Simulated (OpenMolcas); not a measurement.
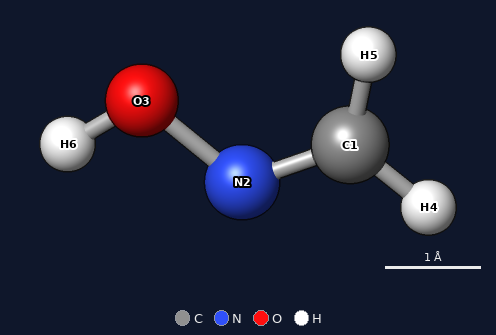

**Figure 1.** The structure as given in the input (ball-and-stick view, seen at a tilt; atoms are numbered from 1 in the order of the input).

**Single-point calculation of CH3NO**

CH3NO (formaldoxime), computed with RI-MP2/pcseg-0, RHF (OpenMolcas 26.06).

The geometry comes from this level: GFN2-xTB.

## Output
```
--- Start Module: gateway ---

                                              &GATEWAY

                       available to each process: 300 MB of memory, 1 thread

 Basis Set     1 Label: C.PCSEG-0
 Basis set is read from library:.
 basistype.tbl is not found

 Basis Set     2 Label: N.PCSEG-0
 Basis set is read from library:.
 basistype.tbl is not found

 Basis Set     3 Label: O.PCSEG-0
 Basis set is read from library:.
 basistype.tbl is not found

 Basis Set     4 Label: H.PCSEG-0
 Basis set is read from library:.
 basistype.tbl is not found

++    Symmetry information:
      ---------------------

                    Character Table for C1

                             E
                    a        1  x, y, xy, Rz, z, xz, Ry, yz, Rx, I
--

++    Basis set information:
      ----------------------

      Basis set label: C.PCSEG-0.........

      Electronic valence basis set:
      ------------------
      Associated Effective Charge   6.000000 au
      Associated Actual Charge      6.000000 au
      Nuclear Model: Point charge

      Shell  nPrim  nBasis  Cartesian Spherical Contaminant
         s       6       3        X
         p       3       2        X

      Basis set label: N.PCSEG-0.........

      Electronic valence basis set:
      ------------------
      Associated Effective Charge   7.000000 au
      Associated Actual Charge      7.000000 au
      Nuclear Model: Point charge

      Shell  nPrim  nBasis  Cartesian Spherical Contaminant
         s       6       3        X
         p       3       2        X

      Basis set label: O.PCSEG-0.........

      Electronic valence basis set:
      ------------------
      Associated Effective Charge   8.000000 au
      Associated Actual Charge      8.000000 au
      Nuclear Model: Point charge

      Shell  nPrim  nBasis  Cartesian Spherical Contaminant
         s       6       3        X
         p       3       2        X

      Basis set label: H.PCSEG-0.........

      Electronic valence basis set:
      ------------------
      Associated Effective Charge   1.000000 au
      Associated Actual Charge      1.000000 au
      Nuclear Model: Point charge

      Shell  nPrim  nBasis  Cartesian Spherical Contaminant
         s       3       2        X
--

++    Molecular structure info:
      -------------------------

                    ************************************************
                    **** Cartesian Coordinates / bohr, angstrom ****
                    ************************************************

     Center  Label                x              y              z                     x              y              z
        1      C1              -1.222596       0.542540      -1.016881             -0.646970       0.287100      -0.538110
        2      N2              -0.093485      -1.045812       0.338015             -0.049470      -0.553420       0.178870
        3      O3               2.116663      -0.218301       1.481961              1.120090      -0.115520       0.784220
        4      H4              -2.938826      -0.082203      -1.909436             -1.555160      -0.043500      -1.010430
        5      H5              -0.575970       2.466357      -1.327079             -0.304790       1.305140      -0.702260
        6      H6               2.714195      -1.662581       2.433400              1.436290      -0.879800       1.287700

                    ***************************************
                    *    InterNuclear Distances / bohr    *
                    ***************************************

               1 C1            2 N2            3 O3            4 H4            5 H5            6 H6
    1 C1       0.000000
    2 N2       2.373499        0.000000
    3 O3       4.239545        2.622621        0.000000
    4 H4       2.032832        3.751740        6.089177        0.000000
    5 H5       2.053149        3.916716        4.727406        3.523832        0.000000
    6 H6       5.680257        3.557261        1.829816        7.301676        6.481861        0.000000

                    *******************************************
                    *    InterNuclear Distances / angstrom    *
                    *******************************************

               1 C1            2 N2            3 O3            4 H4            5 H5            6 H6
    1 C1       0.000000
    2 N2       1.256002        0.000000
    3 O3       2.243471        1.387831        0.000000
    4 H4       1.075728        1.985335        3.222254        0.000000
    5 H5       1.086480        2.072637        2.501636        1.864732        0.000000
    6 H6       3.005863        1.882421        0.968297        3.863880        3.430053        0.000000

                    **************************************
                    *    Valence Bond Angles / degree    *
                    **************************************
                          Atom centers                 Phi
                      2 N2       1 C1       4 H4       116.53
                      2 N2       1 C1       5 H5       124.30
                      4 H4       1 C1       5 H5       119.18
                      1 C1       2 N2       3 O3       116.02
                      2 N2       3 O3       6 H6       104.65

           ***************************************************************
           *              Valence Dihedral Angles / degree               *
           ***************************************************************
                    Atom centers                       Phi1     Phi2     Theta
           3 O3       2 N2       1 C1       4 H4        116.02   116.53  -179.94
           3 O3       2 N2       1 C1       5 H5        116.02   124.30     0.02
           1 C1       2 N2       3 O3       6 H6        116.02   104.65   179.92
--

            Nuclear Potential Energy             70.87414792 au

--- Stop Module: gateway /rc=_RC_ALL_IS_WELL_ ---

--- Start Module: seward ---

                                              &SEWARD

                       available to each process: 300 MB of memory, 1 thread

               SEWARD will generate:
                  Multipole Moment integrals up to order  2
                  Kinetic Energy integrals
                  Nuclear Attraction integrals (point charge)
                  One-Electron Hamiltonian integrals
                  Velocity integrals
                  Orbital angular momentum around (  0.3791  -0.2421   0.3426 )
                  Velocity quadrupole around (  0.3791  -0.2421   0.3426 )
                  RI decomposed two-electron repulsion integrals stored Cholesky style
                   - acCD auxiliary basis
                   - CD Threshold:   1.00E-04

                   Integrals are discarded if absolute value <: 1.00E-14
                   Integral cutoff threshold is set to       <: 1.00E-16

            Nuclear Potential Energy             70.87414792 au

      Basis set specifications :
      Symmetry species         a
      Basis functions           33

--- Stop Module: seward /rc=_RC_ALL_IS_WELL_ ---

--- Start Module: scf ---

                                                &SCF

                       available to each process: 300 MB of memory, 1 thread

++    Input section:
      --------------

      Header of the integral files:

      Cartesian coordinates in angstrom:
      -----------------------------------------------------
      No.  Label        X            Y            Z
      -----------------------------------------------------
       1   C1        -0.64697000   0.28710000  -0.53811000
       2   N2        -0.04947000  -0.55342000   0.17887000
       3   O3         1.12009000  -0.11552000   0.78422000
       4   H4        -1.55516000  -0.04350000  -1.01043000
       5   H5        -0.30479000   1.30514000  -0.70226000
       6   H6         1.43629000  -0.87980000   1.28770000
      -----------------------------------------------------
      Nuclear repulsion energy =   70.87414792
--

++    Orbital specifications:
      -----------------------

      Symmetry species               1
                                     a
      Frozen orbitals                0
      Occupied orbitals             12
      Secondary orbitals            21
      Deleted orbitals               0
      Total number of orbitals      33
      Number of basis functions     33
--

      Molecular charge                           0.000

++    Optimization specifications:
      ----------------------------

      SCF Algorithm: LK-RI/DF
      LK screening threshold:                     4.50E-02
      Local-Exchange (LK) algorithm.
       - the density matrix is decomposed
      The actual AO density is used
      Number of density matrices in core                 5
      Maximum number of NDDO SCF iterations            400
      Maximum number of HF SCF iterations              400
      Threshold for SCF energy change             1.00E-09
      Threshold for density matrix                1.00E-04
      Threshold for Fock matrix                   1.50E-04
      Threshold for linear dependence             1.00E-09
      Threshold at which DIIS is turned on        1.50E-01
      Maximum depth in the DIIS procedure                5
      Maximum depth in the BFGS Hessian update          30
      Threshold at which QNR/C2DIIS is turned on  7.50E-02
      Threshold for Norm(delta) (QNR/C2DIIS)      1.00E-03
      All orbitals punched on: SCFORB
--

      Input vectors read from INPORB
      Orbital file label: *Guess orbitals

++ Convergence information
                                   SCF        iterations: Energy and convergence statistics

Iter     Tot. SCF        One-elec.       Two-elec.     Energy      Max Dij or  Max Fij      DNorm      TNorm      AccCon     Time
         Energy          Energy          Energy        Change      Delta Norm                                                in Sec.
   1  -168.060156293  -369.082860444   130.148556228   0.00E+00    3.03E-01*   1.03E-01*    5.74E+00   6.93E+01   None         0.
   2  -168.273888803  -368.971968188   129.823931463  -2.14E-01*   2.47E-01*   6.33E-02*    5.92E+00   6.93E+01   EDIIS        0.
   3  -168.306910871  -370.067132472   130.886073677  -3.30E-02*   1.10E-01*   4.42E-02*    5.98E+00   6.96E+01   EDIIS        0.
   4  -168.322786919  -369.304056796   130.107121953  -1.59E-02*   6.13E-03*   1.25E-02*    5.99E+00   6.94E+01   c2DIIS       0.
   5  -168.326736203  -369.587924948   130.387040822  -3.95E-03*   3.92E-03*   1.50E-03*    6.00E+00   6.95E+01   QNRc2DIIS    0.
   6  -168.326772622  -369.583914224   130.382993678  -3.64E-05*   2.30E-03*   8.03E-04*    6.00E+00   6.95E+01   QNRc2DIIS    0.
   7  -168.326780767  -369.585599872   130.384671182  -8.14E-06*   3.89E-04    2.26E-04*    6.00E+00   6.95E+01   QNRc2DIIS    0.
   8  -168.326781238  -369.587087652   130.386158491  -4.71E-07*   2.16E-04    4.99E-05     6.00E+00   6.95E+01   QNRc2DIIS    0.
   9  -168.326781310  -369.586557548   130.385628316  -7.19E-08*   6.06E-05    2.24E-05     6.00E+00   6.95E+01   QNRc2DIIS    0.
  10  -168.326781315  -369.586207514   130.385278276  -5.12E-09*   1.62E-05    6.47E-06     6.00E+00   6.95E+01   QNRc2DIIS    0.
  11  -168.326781315  -369.586373965   130.385444726  -6.81E-10    7.98E-06    2.47E-06     6.00E+00   6.95E+01   QNRc2DIIS    0.

       Convergence after  11 Iterations
--

 *****************************************************************************************************************************
 *                                             SCF/KS-DFT Program, Final results                                             *
 *                                                       Final Results                                                       *
 *****************************************************************************************************************************

::    Total SCF energy                               -168.3267813154
      One-electron energy                            -369.5863739646
      Two-electron energy                             130.3854447259
      Nuclear repulsion energy                         70.8741479232
      Kinetic energy (interpolated)                   168.3150589501
      Virial theorem                                    1.0000696454
      Total spin, S(S+1)                                0.0000000000
      Total spin, S                                     0.0000000000
      Max non-diagonal density matrix element           0.0000099363
      Max non-diagonal Fock matrix element              0.0000010060

      All orbitals with orbital energies smaller than  E(LUMO)+0.5 are printed

++    Molecular orbitals:
      -------------------

      Title: SCF orbitals

      Molecular orbitals for symmetry species 1: a

          Orbital            1         2         3         4         5         6         7         8         9        10
          Energy          -20.6021  -15.6410  -11.2807   -1.4441   -1.1782   -0.8274   -0.7246   -0.6585   -0.6047   -0.6011
          Occ. No.          2.0000    2.0000    2.0000    2.0000    2.0000    2.0000    2.0000    2.0000    2.0000    2.0000

          Orbital           11        12        13        14        15        16        17        18
          Energy           -0.4333   -0.4120    0.1617    0.2096    0.2375    0.2757    0.4152    0.4872
          Occ. No.          2.0000    2.0000    0.0000    0.0000    0.0000    0.0000    0.0000    0.0000

--

++    Molecular charges:
      ------------------

      Mulliken charges per centre and basis function type
      ---------------------------------------------------

                C1      N2      O3      H4      H5      H6
      1s       3.1768  3.6993  3.8849  0.7494  0.7573  0.5703
      2px      1.0070  0.9054  1.3968  0.0000  0.0000  0.0000
      2pz      0.9019  1.0853  1.6716  0.0000  0.0000  0.0000
      2py      1.0232  1.5424  1.6285  0.0000  0.0000  0.0000
      Total    6.1089  7.2323  8.5817  0.7494  0.7573  0.5703

      N-E     -0.1089 -0.2323 -0.5817  0.2506  0.2427  0.4297

      Total electronic charge=   24.000000

      Total            charge=   -0.000000
--

++    Molecular properties:
      ---------------------

      Charge (e):
                      =   -0.0000
      Dipole Moment (debye):
      Origin of the operator (angstrom)=    0.2006   -0.1281    0.1813
                   X= -5.0759E-01               Y=  1.5879E-01               Z= -3.9216E-01           Total=  6.6080E-01
      Quadrupole Moment (debye*angstrom):
      Origin of the operator (angstrom)=    0.2006   -0.1281    0.1813
                  XX= -1.6616E+01              XY= -3.3298E+00              XZ=  2.9501E+00              YY= -1.7737E+01
                  YZ= -2.7436E+00              ZZ= -1.6141E+01
      In traceless form (debye*angstrom)
                  XX=  3.2254E-01              XY= -4.9947E+00              XZ=  4.4251E+00              YY= -1.3582E+00
                  YZ= -4.1153E+00              ZZ=  1.0357E+00
--

--- Stop Module: scf /rc=_RC_ALL_IS_WELL_ ---

--- Start Module: mbpt2 ---

                                               &MBPT2

                       available to each process: 300 MB of memory, 1 thread

WARNING!
Default frozen orbitals as non valence orbitals is overwritten by user input.
Default values:   3

      Cartesian coordinates in angstrom:
      -----------------------------------------------------
      No.  Label        X            Y            Z
      -----------------------------------------------------
       1   C1        -0.64697000   0.28710000  -0.53811000
       2   N2        -0.04947000  -0.55342000   0.17887000
       3   O3         1.12009000  -0.11552000   0.78422000
       4   H4        -1.55516000  -0.04350000  -1.01043000
       5   H5        -0.30479000   1.30514000  -0.70226000
       6   H6         1.43629000  -0.87980000   1.28770000
      -----------------------------------------------------
      Nuclear repulsion energy =   70.87414792

      Contents of RUNFILE file:
      -------------------------

      Symmetry species                           1
                                                 a
      Number of basis functions                 33
      Frozen occupied orbitals                   3
      Active occupied orbitals                   9
      Active external orbitals                  21
      Deleted external orbitals                  0

      Reference numbers of frozen occupied orbitals according to the original input sequence
      symmetry species 1                        1  2  3

      Energies of the active occupied orbitals

      symmetry species 1                    -1.444084     -1.178175     -0.827440     -0.724599     -0.658502
                                            -0.604745     -0.601093     -0.433344     -0.412037

      Energies of the active external orbitals

      symmetry species 1                     0.161735      0.209569      0.237483      0.275700      0.415189
                                             0.487210      0.746389      0.947356      0.986271      1.014321
                                             1.056367      1.105252      1.179625      1.202449      1.483850
                                             1.491812      1.707081      1.722892      1.787438      2.094229
                                             2.136412

      ********************************************************************************************************
      *                                               Results                                                *
      ********************************************************************************************************

       SCF energy                           =     -168.3267813154 a.u.
       Second-order correlation energy      =       -0.3259568890 a.u.
       ( Opposite-Spin contribution         =       -0.2469628442 )

       Total energy                         =     -168.6527382044 a.u.

       Reference weight ( Cref**2 )         =        0.89901

::    Total MBPT2 energy                             -168.6527382044

       Zeroth-order energy (E0)             =      -37.9413365895 a.u.

       Shanks-type energy S1(E)             =     -168.6535551220 a.u.

--- Stop Module: mbpt2 /rc=_RC_ALL_IS_WELL_ ---

.##################.
.# Happy landing! #.
.##################.

    Timing: Wall=1.21 User=1.04 System=0.16
```

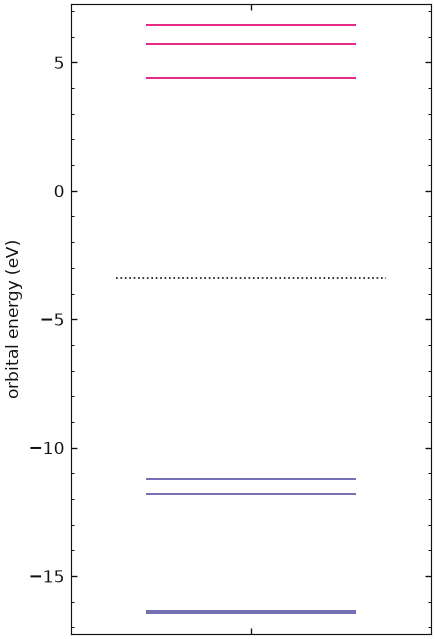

**Figure 2.** Orbital energies near the frontier (SCF reference); the dotted line parts filled from empty levels, and levels within 0.02 eV of each other stand side by side. Highest filled −11.21 eV, lowest empty 4.40 eV, 15.61 eV apart.

This output came from the following input.

## The input
```
>>> EXPORT MOLCAS_PRINT=2

&GATEWAY
  BASLIB=$CurrDir
  COORD=coord.xyz
  BASIS=pcseg-0
  GROUP=NoSym
  RICD

&SEWARD

&SCF
  PRORBITALS=1 1

&MBPT2
  FROZEN=3
```

## File coord.xyz
```
6

C     -0.646970     0.287100    -0.538110
N     -0.049470    -0.553420     0.178870
O      1.120090    -0.115520     0.784220
H     -1.555160    -0.043500    -1.010430
H     -0.304790     1.305140    -0.702260
H      1.436290    -0.879800     1.287700
```

Launched with:
```bash
export MOLCAS_MEM=300
pymolcas run.inp > run.log
```

## Summary

- outcome: converged
- total energy: −168.652738 hartree
- SCF energy: −168.326781 hartree
- MP2 energy: −168.652738 hartree
- correlation energy: −0.325957 hartree
- basis functions: 33
- HOMO of the SCF reference: −11.21 eV
- LUMO of the SCF reference: 4.40 eV
- hardware: 1 thread of Arm Neoverse V2, 112 GiB of memory available, shared host
- wall time: 1.4 s
- peak memory: 0.22 GiB

## Notes

Settings chosen away from the usual ones: mem set to 300 (from default).
